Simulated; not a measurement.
# W2NOS MXene monolayer in a perpendicular field

What dipole does a perpendicular field induce in the W2NOS MXene monolayer? A positive field points along +c.

Method: plane-wave DFT, PBE-D3(BJ), built-in PAW, in the first sound run; inputs show where later runs differ.

### Step 1. The starting structure

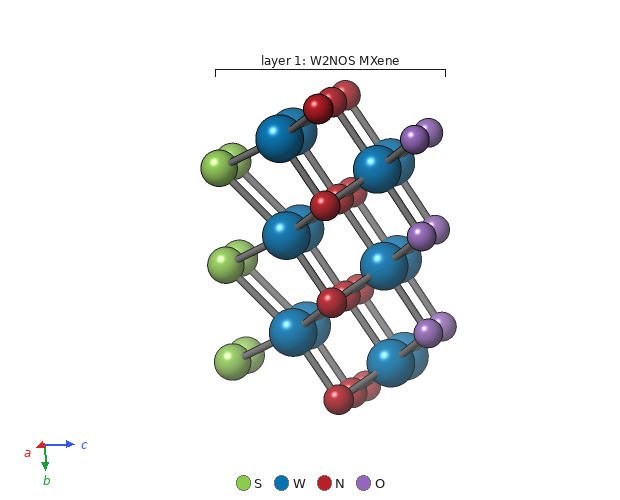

Start, viewed from the side, with the c axis across the page; sulfur green, tungsten blue, nitrogen red, oxygen purple. 2×3×1 cells are drawn. Some periodic images of atoms are drawn too.

The cell holds 5 atoms: 1 S, 2 W, 1 N and 1 O. Cell: a = 3.054 Å, b = 3.054 Å, c = 41.767 Å, α = 90.0°, β = 90.0°, γ = 120.0°. Vacuum lies along c.

### Step 2. Relaxing the slab

The starting cell is a guess, so the in-plane lattice and the atoms are relaxed first, with the slab cut off from its images along the normal.

File input.yaml:

```yaml
crystal:
  lattice:
    - [3.053908, 0.0, 0.0]
    - [-1.526954, 2.6447619088, 0.0]
    - [0.0, 0.0, 41.7671113722]
  atoms:
    - { symbol: S, position: [0.3333333333, 0.6666666667, 0.4357495504] }
    - { symbol: W, position: [0.6666666667, 0.3333333333, 0.4784533442], spin: 1.0 }
    - { symbol: "N", position: [0.0, 0.0, 0.5073035733] }
    - { symbol: W, position: [0.3333333333, 0.6666666667, 0.5361538025], spin: 1.0 }
    - { symbol: O, position: [0.6666666667, 0.3333333333, 0.5642504496] }
  periodic: [true, true, false]
magnetization:
  spin_polarized: true
kpoints:
  mp_grid: { grid: [12, 12, 1] }
hamiltonian:
  xc: pbe
  dispersion: d3bj
scf:
  occupations: { method: fermi_dirac, width: 0.05 }
  convergence: { dr2_threshold: 1.0e-09 }
relax:
  f_tol: 0.004
  max_steps: 90
  cell: {}
output:
  write_potential: true
  write_density: true
  volumetric_format: npy
```

The run is started by

```
> dft run input.yaml --threads 4 --pin off --max-ram 6144MiB --backend cpu --events-out ev --progress --plain --runs-dir out
```

Numbers of over 12 decimals in the logs are rounded to 6 here.

What it wrote:

```text
Warning: relax.cell: scf.convergence.dr2_threshold = 1e-9 eV is looser than the 2.11731525683e-10 eV advised for a relaxation that steers and ends on the stress (1e-10 eV for each atom of the cell: 5, times the square of relax.cell.stress_2d_tol = 0.05 N/m over 15.4 Å (the atoms' height at the walk's start and 5 Å past either face), 3.254e-2 GPa, over a crystal's default 0.05). What an SCF threshold leaves in a stress goes as its square root, and in the free energy as the threshold itself, and one threshold admits the most on a small cell: [figures from the program's tests cut] Set scf.convergence.dr2_threshold to 2.11731525683e-10 eV or tighter. [rest of the remark cut]
Engine: dft, x86_64-unknown-linux-gnu
Pseudopotentials: kind: paw
Pseudopotential: S, paw, valence charge 6, recommended cutoff 420 eV (normal), S.paw
Pseudopotential: W, paw, valence charge 14, recommended cutoff 420 eV (normal), W.paw
Pseudopotential: N, paw, valence charge 5, recommended cutoff 420 eV (normal), N.paw
Pseudopotential: O, paw, valence charge 6, recommended cutoff 420 eV (normal), O.paw
Functional definition: PBE
  parameter kappa = 0.804
  parameter beta = 0.066725
  exchange = pbe_x(kappa = kappa, mu = beta*pi^2/3)
  correlation = pbe_c(beta = beta)
Crystal: 5 atoms, lattice volume = 337.347 Å³
Basis set: ecut = 420 eV, 6547 PW (Γ), exchange–correlation on 48×48×576 points (8 copies of the dense FFT grid, shifted against one another)
Bands: 29, of which v1, the nominal top of the filled ones, is band 23 counted from 1 (22 counted from 0)
Symmetry: 6 space group operations
Space group: P3m1 (ITA 156), of the structure as read, at distance tolerance 7.0e-5 Å
Magnetic group: BNS 156.49 (UNI 1279), of the structure as read, at distance tolerance 7.0e-5 Å
k-points: 19 of 144 (time reversal used)
Non-local potential: S, projectors of the file, l = 0: 2, l = 1: 2, l = 2: 2
Non-local potential: W, projectors of the file, l = 0: 3, l = 1: 2, l = 2: 2, l = 3: 1
Non-local potential: N, projectors of the file, l = 0: 2, l = 1: 2, l = 2: 1
Non-local potential: O, projectors of the file, l = 0: 2, l = 1: 2, l = 2: 1
PAW form: soft (Blöchl's): semilocal exchange-correlation on the pseudo side does not see the compensation charge
PAW one-centre angular grid: S, 110 points (default); XC on 64 Gauss nodes
PAW one-centre angular grid: W, 590 points (default); XC on 64 Gauss nodes
PAW one-centre angular grid: N, 110 points (default); XC on 64 Gauss nodes
PAW one-centre angular grid: O, 110 points (default); XC on 64 Gauss nodes
Initial density: superposition of atomic densities (neutral atoms: chi_scale 0, normalization atom)
Starting moments: Σ|m| = 2 μB on 2 of 5 sites
Initial wavefunctions: pseudopotential atomic-orbital guess
Functional: x = pbe(κ = 0.804, μ = 0.219515), c = pbe(β = 0.066725)
SCF iter   1: F=—  HF=-22627.049404 eV  |F-HF|=—  |Δ(HF+E_count)|=         —  Δρ=3.01e-2 (↑3.01e-2 ↓2.63e-2)  dr2=1.30e1  dr2_m=9.36e-2  M=1.017 μB ∫|m|=1.153 μB  β_m=0.30  ethr=3.10e-3  ⟨swp⟩=16.7  Hψ=9321  notcnv=0
Mixer restart at iter 1: flushing history
preconditioner: auto → LDOS  [metal: Δε(μ)=0.013 eV  Ē_g=10.458 eV  σ=0.050 eV  W_gap=0.06  n_scr=24 (ndim 8)  ℏωp=10.9 eV  f_vac=0.786  D(μ)=2.95/eV (n_scr^D=16)]
spin=Collinear: LDOS preconditioning applied to the charge; magnetization (m = ρ↑ − ρ↓) channel mixes plain (no charge-response kernel on spin).
SCF iter   2: F=—  HF=-22625.375495 eV  |F-HF|=—  |Δ(HF+E_count)|=    1.67e0  Δρ=1.98e-2 (↑1.98e-2 ↓1.68e-2)  dr2=5.85e0  dr2_m=5.60e-2  M=0.918 μB ∫|m|=1.052 μB  β_m=0.55  ethr=3.10e-3  ⟨swp⟩=3.1  Hψ=2391  notcnv=0  defer=24
SCF iter   3: F=—  HF=-22624.203458 eV  |F-HF|=—  |Δ(HF+E_count)|=    1.17e0  Δρ=4.18e-3 (↑4.18e-3 ↓3.46e-3)  dr2=1.91e-1  dr2_m=9.63e-3  M=0.657 μB ∫|m|=0.755 μB  β_m=0.60  ethr=3.10e-3  ⟨swp⟩=4.9  Hψ=3061  notcnv=0  defer=24
SCF iter   4: F=—  HF=-22624.254293 eV  |F-HF|=—  |Δ(HF+E_count)|=         —  Δρ=2.76e-3 (↑2.76e-3 ↓2.63e-3)  dr2=9.84e-3  dr2_m=1.98e-2  M=0.322 μB ∫|m|=0.375 μB  β_m=0.60  ethr=4.24e-4  ⟨swp⟩=3.9  Hψ=2941  notcnv=0  defer=13
SCF iter   5: F=—  HF=-22624.256886 eV  |F-HF|=—  |Δ(HF+E_count)|=   2.59e-3  Δρ=1.61e-3 (↑1.61e-3 ↓1.57e-3)  dr2=1.19e-3  dr2_m=7.47e-3  M=0.242 μB ∫|m|=0.276 μB  β_m=0.80  ethr=2.19e-5  ⟨swp⟩=3.7  Hψ=2780  notcnv=0  defer=13
SCF iter   6: F=—  HF=-22624.259548 eV  |F-HF|=—  |Δ(HF+E_count)|=   2.66e-3  Δρ=5.30e-4 (↑5.30e-4 ↓5.14e-4)  dr2=1.56e-3  dr2_m=7.19e-4  M=0.104 μB ∫|m|=0.114 μB  β_m=0.79  ethr=2.64e-6  ⟨swp⟩=4.2  Hψ=3050  notcnv=0  defer=13
SCF iter   7: F=—  HF=-22624.259642 eV  |F-HF|=—  |Δ(HF+E_count)|=   9.36e-5  Δρ=2.65e-4 (↑2.30e-4 ↓2.65e-4)  dr2=1.54e-4  dr2_m=1.76e-4  M=0.055 μB ∫|m|=0.059 μB  β_m=0.90  ethr=2.64e-6  ⟨swp⟩=3.9  Hψ=2614  notcnv=0  defer=13
SCF iter   8: F=—  HF=-22624.259809 eV  |F-HF|=—  |Δ(HF+E_count)|=   1.67e-4  Δρ=7.72e-5 (↑7.72e-5 ↓6.54e-5)  dr2=1.20e-5  dr2_m=1.29e-5  M=0.013 μB ∫|m|=0.014 μB  β_m=0.95  ethr=3.43e-7  ⟨swp⟩=3.1  Hψ=2552  notcnv=0  defer=13
SCF iter   9: F=—  HF=-22624.259829 eV  |F-HF|=—  |Δ(HF+E_count)|=   2.00e-5  Δρ=2.33e-5 (↑2.20e-5 ↓2.33e-5)  dr2=5.12e-6  dr2_m=8.04e-7  M=0.001 μB ∫|m|=0.002 μB  β_m=0.89  ethr=2.66e-8  ⟨swp⟩=3.7  Hψ=2832  notcnv=0  defer=13
SCF iter  10: F=—  HF=-22624.259830 eV  |F-HF|=—  |Δ(HF+E_count)|=   1.23e-6  Δρ=7.60e-6 (↑7.60e-6 ↓6.79e-6)  dr2=3.94e-7  dr2_m=9.30e-8  M=0.000 μB ∫|m|=0.000 μB  β_m=0.87  ethr=1.14e-8  ⟨swp⟩=3.1  Hψ=2379  notcnv=0  defer=13
SCF iter  11: F=—  HF=-22624.259831 eV  |F-HF|=—  |Δ(HF+E_count)|=   3.32e-7  Δρ=1.61e-6 (↑1.61e-6 ↓1.45e-6)  dr2=8.57e-9  dr2_m=5.60e-9  M=-0.000 μB ∫|m|=0.000 μB  β_m=0.90  ethr=8.75e-10  ⟨swp⟩=3.3  Hψ=2628  notcnv=0  defer=13
SCF iter  12: F=—  HF=-22624.259831 eV  |F-HF|=—  |Δ(HF+E_count)|=   5.45e-8  Δρ=5.55e-7 (↑5.55e-7 ↓4.73e-7)  dr2=1.46e-9  dr2_m=5.84e-10  M=-0.000 μB ∫|m|=0.000 μB  β_m=0.94  ethr=1.90e-11  ⟨swp⟩=4.2  Hψ=3012  notcnv=0  defer=13
SCF iter  13: F=—  HF=-22624.259831 eV  |F-HF|=—  |Δ(HF+E_count)|=   1.03e-8  Δρ=1.22e-7 (↑1.18e-7 ↓1.22e-7)  dr2=1.13e-10  dr2_m=3.46e-11  M=0.000 μB ∫|m|=0.000 μB  β_m=0.97  ethr=3.25e-12  ⟨swp⟩=3.2  Hψ=2510  notcnv=0  defer=13
SCF iter  14: F=-22624.259831 eV  HF=-22624.259831 eV  |F-HF|=2.18e-10  |Δ(HF+E_count)|=   1.12e-9  Δρ=2.84e-8 (↑2.28e-8 ↓2.84e-8)  dr2=5.80e-12  dr2_m=8.55e-13  M=0.000 μB ∫|m|=0.000 μB  ethr=1.00e-12  ⟨swp⟩=10.3  Hψ=9537  notcnv=0
[...]
relax step   8: F+E_penalty+E_count = -22624.82019829 eV  Δ(F+E_penalty+E_count) = -2.200e-4 eV  max|allowed force component| = 7.690e-3 eV/Å  Δτ_max = 0.0026 Å  P = -0.020 N/m  Ω = 309.744 Å³  energy of the carried Pulay correction = +1.308e-2 eV  fix = [c, alpha, beta]  reactions: c -0.000 N/m  (7 SCF iters, accepted)
relax step   9: F+E_penalty+E_count = -22624.82020555 eV  Δ(F+E_penalty+E_count) = -7.262e-6 eV  max|allowed force component| = 2.412e-4 eV/Å  Δτ_max = 0.0003 Å  P = +0.001 N/m  Ω = 309.733 Å³  energy of the carried Pulay correction = +1.308e-2 eV  fix = [c, alpha, beta]  reactions: c +0.000 N/m  (5 SCF iters, accepted)
relax step  10: F+E_penalty+E_count = -22624.81223070 eV  Δ(F+E_penalty+E_count) = +7.975e-3 eV  max|allowed force component| = 1.518e-3 eV/Å  Δτ_max = 0.0000 Å  P = -0.223 N/m  Ω = 309.733 Å³  fix = [c, alpha, beta]  reactions: c -0.000 N/m  stress off target by 2.23e-1 N/m on what of the cell is left free  SCF on the basis re-selected at this cell (its energy is not comparable with the rows above)  (6 SCF iters)
relax step  11: F+E_penalty+E_count = -22624.81251097 eV  Δ(F+E_penalty+E_count) = -2.803e-4 eV  max|allowed force component| = 1.276e-3 eV/Å  Δτ_max = 0.0022 Å  P = +0.002 N/m  Ω = 309.295 Å³  energy of the carried Pulay correction = +2.093e-4 eV  fix = [c, alpha, beta]  reactions: c +0.000 N/m  (7 SCF iters, accepted)
iter 1 solved again at ethr=2.42e-7 eV; its pass at ethr=3.10e-3 eV (dr2=1.09e-4 eV) is discarded
SCF iter   1: F=—  HF=-22624.812141 eV  |F-HF|=—  |Δ(HF+E_count)|=         —  Δρ=2.18e-6 (↑2.14e-6 ↓2.18e-6)  dr2=1.55e-8  dr2_m=1.16e-11  M=0.000 μB ∫|m|=0.000 μB  β_m=0.65  ethr=2.42e-7  ⟨swp⟩=7.5  Hψ=15786  notcnv=0
eigensolver tolerance schedule: the retry pair's looser diagonalisation over-reported the residual by 7032.45 of it (diagonalisation noise at 1.22 of the residual, at the tolerance the schedule requests for it); recorded, not acted on — ethr = c·dr2/N_el stays at c = 1.0e-1
preconditioner: auto → LDOS  [metal: Δε(μ)=0.119 eV  Ē_g=9.657 eV  σ=0.050 eV  W_gap=0.47  n_scr=22 (ndim 8)  ℏωp=11.4 eV  f_vac=0.783  D(μ)=1.72/eV (n_scr^D=12)]
spin=Collinear: LDOS preconditioning applied to the charge; magnetization (m = ρ↑ − ρ↓) channel mixes plain (no charge-response kernel on spin).
SCF iter   2: F=—  HF=-22624.812311 eV  |F-HF|=—  |Δ(HF+E_count)|=   1.70e-4  Δρ=1.06e-6 (↑1.06e-6 ↓1.03e-6)  dr2=1.15e-8  dr2_m=3.46e-12  M=0.000 μB ∫|m|=0.000 μB  β_m=0.42  ethr=3.45e-11  ⟨swp⟩=7.7  Hψ=5358  notcnv=0
SCF iter   3: F=—  HF=-22624.812311 eV  |F-HF|=—  |Δ(HF+E_count)|=   2.22e-8  Δρ=6.44e-7 (↑6.44e-7 ↓6.30e-7)  dr2=1.94e-9  dr2_m=2.64e-12  M=0.000 μB ∫|m|=0.000 μB  β_m=0.71  ethr=2.55e-11  ⟨swp⟩=2.7  Hψ=1736  notcnv=0
SCF iter   4: F=-22624.812311 eV  HF=-22624.812311 eV  |F-HF|=1.24e-9  |Δ(HF+E_count)|=   2.63e-9  Δρ=1.84e-7 (↑1.76e-7 ↓1.84e-7)  dr2=3.66e-10  dr2_m=1.96e-13  M=0.000 μB ∫|m|=0.000 μB  ethr=2.22e-12  ⟨swp⟩=17.3  Hψ=11748  notcnv=0
the starting moments were not kept: the SCF closed with an absolute magnetisation of 7.8e-7 μB, where they sum to 2 μB in size (2 sites). That is at most 0.1 of that sum. Measured as dr2_m measures the in/out step, that magnetisation stands 7.6e-14 eV from none, at or under the dr2_threshold of 1.0e-9 eV: it is no larger than a step whose dr2_m would equal this threshold.
SCF 12 converged in 4 iterations: F = -22624.812311 eV  dr2 = 3.66e-10
relax step  12: F+E_penalty+E_count = -22624.81231109 eV  Δ(F+E_penalty+E_count) = +1.999e-4 eV  max|allowed force component| = 1.266e-3 eV/Å  Δτ_max = 0.0000 Å  P = -0.001 N/m  Ω = 309.295 Å³  fix = [c, alpha, beta]  reactions: c -0.000 N/m  stress off target by 1.18e-3 N/m on what of the cell is left free  SCF on the basis re-selected at this cell (its energy is not comparable with the rows above)  (4 SCF iters)
basis re-selected at this cell: Δ(F+E_penalty+E_count) = +1.999e-4 eV, ΔP = -0.003 N/m vs the last step (what re-selecting the basis moved, of the pressure what is left beyond the Pulay correction that the steps carried, after the strain that the cell walked since its last selection, with what the two solves' SCF thresholds leave and, on support functions, any second-order correction that the steps lacked; it is no m [...]
WARN: The output density's exchange-correlation potential varies sharply where the density is thin. Do not read a vacuum level from v_tot or v_xc, or from such a field of the output density. On a cell that repeats whose density bears no net charge and no dipole along the vacuum's axis use v_es (v_loc + v_h of the components); under efield.dipole_correction with no amplitude use v_es + v_field, which holds any externa [...]
SCF converged after 4 iterations
Magnetization: 0.0000 μB (22.5000 up, 22.5000 down)
Absolute magnetization: 0.0000 μB (∫|ρ↑−ρ↓|, with the PAW one-centre terms)
Spin contamination: 0.0000 ħ² per cell (⟨S²⟩ above its minimum at these occupations)
Per-site moments (μB) at R_I (Å): [(-8.218167116696106e-8, 0.980485), (2.179007620805644e-7, 0.943789), (5.701365328280047e-9, 0.888574), (5.906661779985511e-8, 0.853351), (-1.0697375150976644e-7, 0.853351)]
Free energy (F): -22624.812311 eV
Harris-Foulkes:  -22624.812311 eV  (|F-HF|=1.24e-9)
Internal energy: -22624.796430 eV  (E = F + TS)
E sigma→0 (E₀):  -22624.804371 eV
Entropy (-TS):   -0.015881 eV (-3.176 meV/atom)
Fermi energy:    -5.532514 eV
--- Per-component energies (eV) ---
  E_band       = -1227.764062
  E_kinetic    = 1318.449914
  E_local      = -205263.819904  (includes V_loc(G=0)·N_el)
  E_nonlocal   = 123.164720
  E_hartree    = 101820.486427
  E_xc         = -765.834967
  E_vxc        = -737.000554  (∫ρ·V_xc dr)
  E_paw        = -18010.321668  (= ΣΔE_a)
  E_vpaw       = -309.532268  (= ΣTr[D̂ρ^β])
  E_aug_tail   = 0.002432  (compensation charges beyond the density's cutoff)
  E_ewald      = 98154.642716
  E_disp       = -1.566101  (pairwise vdW)
  E_smearing   = -0.015881  (= −TS)
  E_closure    = -0.000000  (closes the sum)
  Σ components = -22624.812311   (vs F -22624.812311, Δ=0.00e0)
--- Forces (eV/Å), atoms counted from 1 ---
  atom   1  S      0.00000000    -0.00000000    -0.00059505
  atom   2  W      0.00000000     0.00000000     0.00104974
  atom   3  N     -0.00000000     0.00000000     0.00060369
  atom   4  W      0.00000000    -0.00000000    -0.00126353
  atom   5  O     -0.00000000    -0.00000000     0.00021708
  max |Σ_I F_I| component: 1.19e-5 eV/Å
--- 2D stress c σ (N/m, compression-positive) ---
       -0.001177       0.000000      -0.000000
       -0.000000      -0.001177      -0.000000
       -0.000000      -0.000000      -0.000000
  P = ½ c Tr σ = -0.0012 N/m
--- Band table (eV; the first three rows and the last of 38) ---
  k-point 0 ↑: bands = [... 19 lower, -7.2221, -7.2221, -6.0917, -6.0917, -5.3545, -5.3545, -5.2615, -2.7483, ... 2 higher]
  k-point 1 ↑: bands = [... 19 lower, -7.4678, -7.4233, -6.0924, -5.8172, -5.5149, -5.2839, -5.1292, -2.9951, ... 2 higher]
  k-point 2 ↑: bands = [... 19 lower, -7.5748, -7.4876, -6.3353, -5.7719, -5.6336, -4.7410, -4.7311, -3.0483, ... 2 higher]
  k-point 18 ↓: bands = [... 19 lower, -9.7557, -5.9209, -5.5052, -4.6522, -4.6442, -4.4913, -3.5254, -2.4420, ... 2 higher]
  the weakly bound empty levels are not read free of the cell's end (no_gap_told)
--- Relaxed structure (10 steps of the walk, 10 accepted, 2 SCFs on fresh bases) ---
  F+E_penalty+E_count = -22624.81231109 eV   max|allowed force component| = 1.266e-3 eV/Å   (the final SCF, on the basis selected at the relaxed cell)
  cell:  # Å, volume = 309.2953 Å³
    - [2.924180, -4.800900986871736e-18, 0]
    - [-1.462090, 2.532414, 0]
    - [0, 0, 41.7671113722]
  atoms:
    - { symbol: S, position: [0.333333, 0.666667, 0.431614] }
    - { symbol: W, position: [0.666667, 0.333333, 0.471673] }
    - { symbol: N, position: [2.0368639117193177e-18, 0, 0.508645] }
    - { symbol: W, position: [0.333333, 0.666667, 0.540677] }
    - { symbol: O, position: [0.666667, 0.333333, 0.569302] }
```

Elapsed: 2.8 min, on 4 threads of Intel Xeon Platinum 8259CL at 2.50GHz (Skylake/Cascade Lake), shared host; peak memory 1 GiB.

Relaxation path:

| step | energy less that of the first step (eV) | largest force component (eV/Å) | volume (Å³) |
| --- | --- | --- | --- |
| 1 | 0.0000 | 3.0247 | 337.35 |
| 2 | -0.2523 | 1.0108 | 336.84 |
| 3 | -0.4186 | 0.3492 | 329.83 |
| 4 | -0.5419 | 0.4380 | 307.29 |
| 5 | -0.5515 | 0.2039 | 313.37 |
| 6 | -0.5542 | 0.1853 | 311.83 |
| 7 | -0.5601 | 0.0300 | 309.95 |
| 8 | -0.5604 | 0.0077 | 309.74 |
| 9 | -0.5604 | 0.0002 | 309.73 |
| 10* | -0.5524 | 0.0015 | 309.73 |
| 11 | -0.5527 | 0.0013 | 309.30 |
| 12* | -0.5525 | 0.0013 | 309.30 |

Relaxation steps marked * repeat the geometry before them on a plane-wave basis chosen anew for their cell, so energy and pressure can jump there.

The run keeps the 6 symmetry operations that it works with, so distortions that break them were not tested.

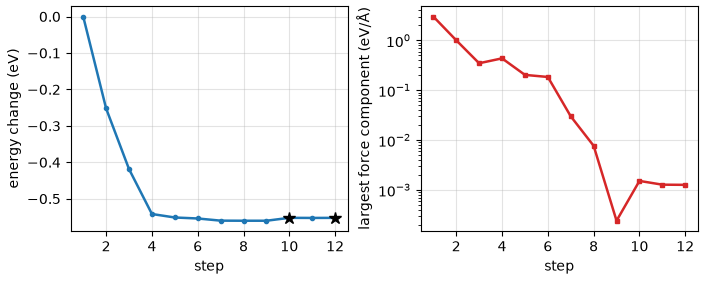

Energy and largest force along the relaxation. Stars mark steps on a basis chosen anew.

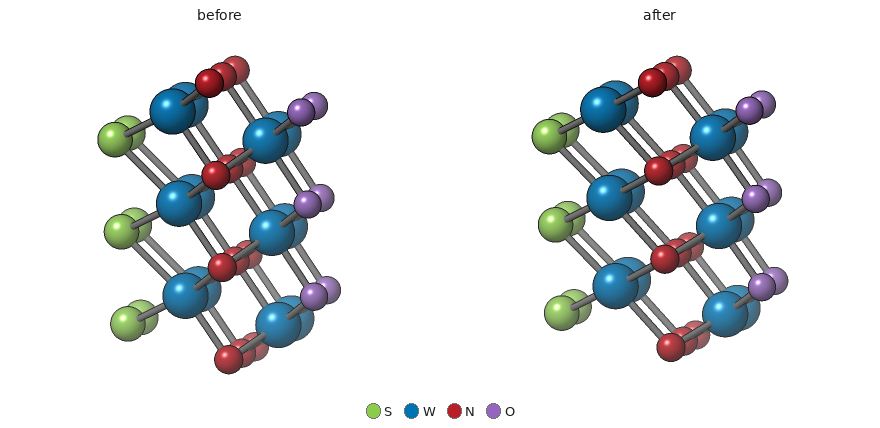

The structure before and after the relaxation, drawn at the same scale.

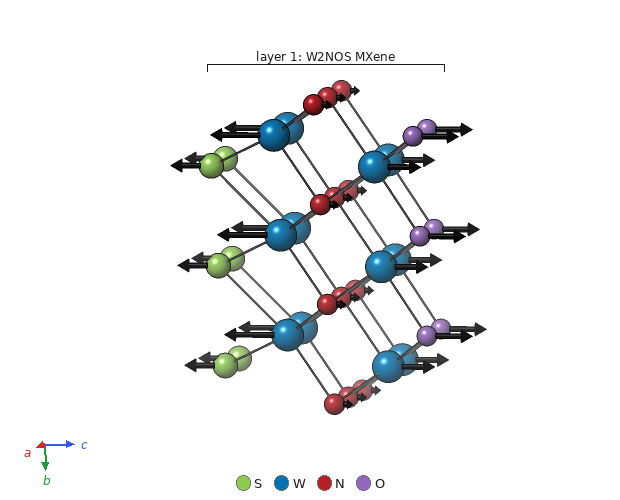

Displacements in the relaxation, exaggerated, measured against the changing cell; the longest in the cell stands for 0.28 Å. 2×3×1 cells are drawn. Some periodic images of atoms are drawn too.

| cell as run | before | after | change |
| --- | --- | --- | --- |
| a (Å) | 3.054 | 2.924 | -4.2 % |
| b (Å) | 3.054 | 2.924 | -4.2 % |

The atoms that moved most (Å, along periodic axes as changes of fractional coordinates times the final cell, across vacuum about the mean position):

| atom | dx | dy | dz | length |
| --- | --- | --- | --- | --- |
| W2 | 0.000 | 0.000 | -0.283 | 0.283 |
| O5 | 0.000 | 0.000 | 0.211 | 0.211 |
| W4 | 0.000 | 0.000 | 0.189 | 0.189 |
| S1 | 0.000 | 0.000 | -0.173 | 0.173 |
| N3 | 0.000 | 0.000 | 0.056 | 0.056 |

Final coordinates:

```xyz
5
Lattice="2.9242 0.0000 0.0000 -1.4621 2.5324 0.0000 0.0000 0.0000 41.7671" Properties=species:S:1:pos:R:3
S     0.0000    1.6883   18.0273
W     1.4621    0.8441   19.7004
N     0.0000    0.0000   21.2446
W     0.0000    1.6883   22.5825
O     1.4621    0.8441   23.7781
```

This step gave:

| Quantity | Value |
| --- | --- |
| energy at zero smearing | -22624.8044 eV |

The lattice constant a goes from 3.054 to 2.924 Å.

(Continued in part 2 of 3.)

[Logs are printed without paths, hosts, clocks, repeated set-up lines and the standing remarks that a program may print on its own settings, such as how far it seeks lower states.]

[Hosts, paths, dates, database ids (printed as entryN), source tags and the programs' standing remarks are cut or masked in the printed files.]

[Maps of the electrostatic potential energy from the program leave out the sawtooth potential of an applied field or a dipole correction, so their vacuum need not be flat; planar profiles and work functions include it.]
